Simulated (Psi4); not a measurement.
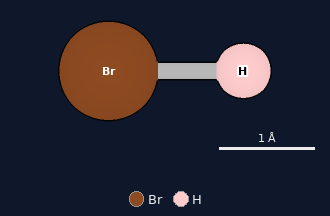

**Figure 1.** The input geometry (ball-and-stick view, seen at an oblique angle).

# Single-point calculation, with input and output: HBr

The run: single-point calculation of HBr, SMILES Br. Method and program: SCAN/cc-pVDZ, RKS (Psi4 1.11).

The geometry comes from this level: PBE0-D4/def2-TZVP.

Input (brh.in):
```
memory 1600 mb

molecule {
  0 1
  Br    -1.13992059     0.41188471    -0.57646095
  H      1.13992059    -0.41188471     0.57646095
  units au
  symmetry c1
}

set globals {
  basis                cc-pVDZ
  puream               true
  scf_type             pk
  dft_radial_points    99
  dft_spherical_points 590
}

e_tot, wfn = energy('scan', return_wfn=True)
```

Run on 1 thread of Intel Xeon @ 2.70GHz, 189 GiB of memory available, shared host.

Launched with:
```bash
psi4 -i brh.in -o brh.out -n 1
```

Output:
```
Psi4 1.11 release

   => Loading Basis Set <=

    Name: CC-PVDZ
    Role: ORBITAL
    Keyword: BASIS

         ---------------------------------------------------------
                                   SCF
                              RKS Reference
                        1 Threads,   1525 MiB Core
         ---------------------------------------------------------

  ==> Geometry <==

    Molecular point group: c1
    Full point group: C_inf_v

    Geometry (in Bohr), charge = 0, multiplicity = 1:

       Center              X                  Y                   Z               Mass
    ------------   -----------------  -----------------  -----------------  -----------------
         BR          -0.000000000000    -0.000000000000    -0.033847629866    78.918337600000
         H            0.000000000000     0.000000000000     2.650458755562     1.007825032230

  Running in c1 symmetry.

  Rotational constants: A = ************  B =      8.39568  C =      8.39568 [cm^-1]
  Rotational constants: A = ************  B = 251696.19939  C = 251696.19939 [MHz]
  Nuclear repulsion =   13.038750043586015

  Charge       = 0
  Multiplicity = 1
  Electrons    = 36
  Nalpha       = 18
  Nbeta        = 18

  ==> Algorithm <==

  SCF Algorithm Type is PK.
  DIIS enabled.
  MOM disabled.
  Fractional occupation disabled.
  Guess Type is SAD.
  Energy threshold   = 1.00e-06
  Density threshold  = 1.00e-06
  Integral threshold = 1.00e-12

  ==> Primary Basis <==

  Basis Set: CC-PVDZ
    Blend: CC-PVDZ
    Number of shells: 14
    Number of basis functions: 32
    Number of Cartesian functions: 34
    Spherical Harmonics?: true
    Max angular momentum: 2

  ==> DFT Potential <==

   => LibXC <=

    Version 7.1.2

   => Composite Functional: SCAN <=

    Deriv               =              1
    GGA                 =           TRUE
    Meta                =           TRUE

    Exchange Hybrid     =          FALSE
    MP2 Hybrid          =          FALSE

   => Exchange Functionals <=

    1.0000   XC_MGGA_X_SCAN

   => Correlation Functionals <=

    1.0000   XC_MGGA_C_SCAN

   => LibXC Density Thresholds  <==

    XC_MGGA_C_SCAN:  1.00E-15
    XC_MGGA_X_SCAN:  1.00E-15

   => Molecular Quadrature <=

    Radial Scheme          =       TREUTLER
    Pruning Scheme         =           NONE
    Nuclear Scheme         =       TREUTLER

    Blocking Scheme        =         OCTREE
    BS radius alpha        =              1
    Pruning alpha          =              1
    Radial Points          =             99
    Spherical Points       =            590
    Total Points           =         107531
    Total Blocks           =            857
    Max Points             =            256
    Max Functions          =             32
    Weights Tolerance      =       1.00E-15

  ==> Integral Setup <==

  Using in-core PK algorithm.
   Calculation information:
      Number of atoms:                   2
      Number of AO shells:              14
      Number of primitives:             95
      Number of atomic orbitals:        34
      Number of basis functions:        32

      Integral cutoff                 1.00e-12
      Number of threads:                 1

  Performing in-core PK
  Using 279312 doubles for integral storage.
  We computed 5565 shell quartets total.
  Whereas there are 5565 unique shell quartets.

  ==> DiskJK: Disk-Based J/K Matrices <==

    J tasked:                  Yes
    K tasked:                   No
    wK tasked:                  No
    Memory [MiB]:              894
    Schwarz Cutoff:          1E-12

  Cached 100.0% of DFT collocation blocks in 0.244 [GiB].

  Minimum eigenvalue in the overlap matrix is 4.2194643080E-02.
  Reciprocal condition number of the overlap matrix is 1.4502372651E-02.
    Using symmetric orthogonalization.

  ==> Pre-Iterations <==

  SCF Guess: Superposition of Atomic Densities via on-the-fly atomic UHF (no occupation information).

   -------------------------
    Irrep   Nso     Nmo
   -------------------------
     A         32      32
   -------------------------
    Total      32      32
   -------------------------

  ==> Iterations <==

                        Total Energy        Delta E     RMS |[F,P]|

   @RKS iter SAD: -2573.51704892311955   -2.57352e+03   0.00000e+00
   @RKS iter   1: -2574.76787483771750   -1.25083e+00   1.94632e-02 ADIIS/DIIS
   @RKS iter   2: -2574.81075409085361   -4.28793e-02   1.53670e-02 ADIIS/DIIS
   @RKS iter   3: -2574.91155145963739   -1.00797e-01   1.83709e-03 ADIIS/DIIS
   @RKS iter   4: -2574.91408632656839   -2.53487e-03   2.76852e-04 ADIIS/DIIS
   @RKS iter   5: -2574.91413592097479   -4.95944e-05   4.95505e-05 DIIS
   @RKS iter   6: -2574.91413738347592   -1.46250e-06   2.08571e-06 DIIS
   @RKS iter   7: -2574.91413738663596   -3.16004e-09   2.89360e-07 DIIS
  Energy and wave function converged.

  ==> Post-Iterations <==

   Electrons on quadrature grid:
      Ntotal   =   35.9999999619 ; deviation = -3.814e-08

    Orbital Energies [Eh]
    ---------------------

    Doubly Occupied:

       1A   -482.332416     2A    -62.347580     3A    -56.134778
       4A    -56.131808     5A    -56.131808     6A     -8.660837
       7A     -6.466414     8A     -6.452240     9A     -6.452240
      10A     -2.559415    11A     -2.555340    12A     -2.555340
      13A     -2.544989    14A     -2.544989    15A     -0.756303
      16A     -0.419314    17A     -0.278625    18A     -0.278625

    Virtual:

      19A     -0.016391    20A      0.306575    21A      0.484026
      22A      0.484026    23A      0.488614    24A      0.527502
      25A      0.527502    26A      0.544330    27A      0.544330
      28A      0.639669    29A      0.906218    30A      1.396351
      31A      1.396351    32A      1.962702

    Final Occupation by Irrep:
              A
    DOCC [    18 ]
    NA   [    18 ]
    NB   [    18 ]

  @RKS Final Energy: -2574.91413738663596

   => Energetics <=

    Nuclear Repulsion Energy =             13.0387500435860151
    One-Electron Energy =               -3608.1640204772356810
    Two-Electron Energy =                1112.0531640584395063
    DFT Exchange-Correlation Energy =     -91.8420310114254761
    Empirical Dispersion Energy =           0.0000000000000000
    VV10 Nonlocal Energy =                  0.0000000000000000
    Total Energy =                      -2574.9141373866359572

Computation Completed

Properties will be evaluated at   0.000000,   0.000000,   0.000000 [a0]

Properties computed using the SCF density matrix

 Multipole Moments:

 ------------------------------------------------------------------------------------
     Multipole            Electronic (a.u.)      Nuclear  (a.u.)        Total (a.u.)
 ------------------------------------------------------------------------------------

 L = 1.  Multiply by 2.5417464519 to convert [e a0] to [Debye]
 Dipole X            :         -0.0000000            0.0000000           -0.0000000
 Dipole Y            :          0.0000000            0.0000000            0.0000000
 Dipole Z            :         -1.0349791            1.4657917            0.4308126
 Magnitude           :                                                    0.4308126

 ------------------------------------------------------------------------------------

	total time  =          7 seconds =       0.12 minutes

    Psi4 run time: 0:00:07.33
```

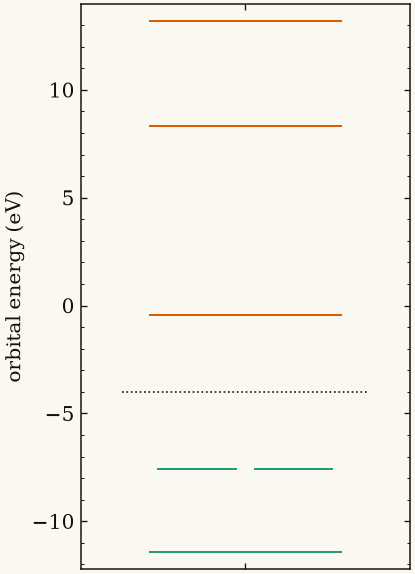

**Figure 2.** Orbital energies near the frontier; the dotted line parts filled from empty levels, and levels within 0.02 eV of each other stand side by side. Highest filled −7.58 eV, lowest empty −0.45 eV, 7.13 eV apart.

Results in brief:

- outcome: converged
- total energy: −2574.914137 hartree
- basis functions: 32
- HOMO: −7.58 eV
- LUMO: −0.45 eV
- dipole moment: 1.10 D
- wall time: 9 s
- peak memory: 0.65 GiB
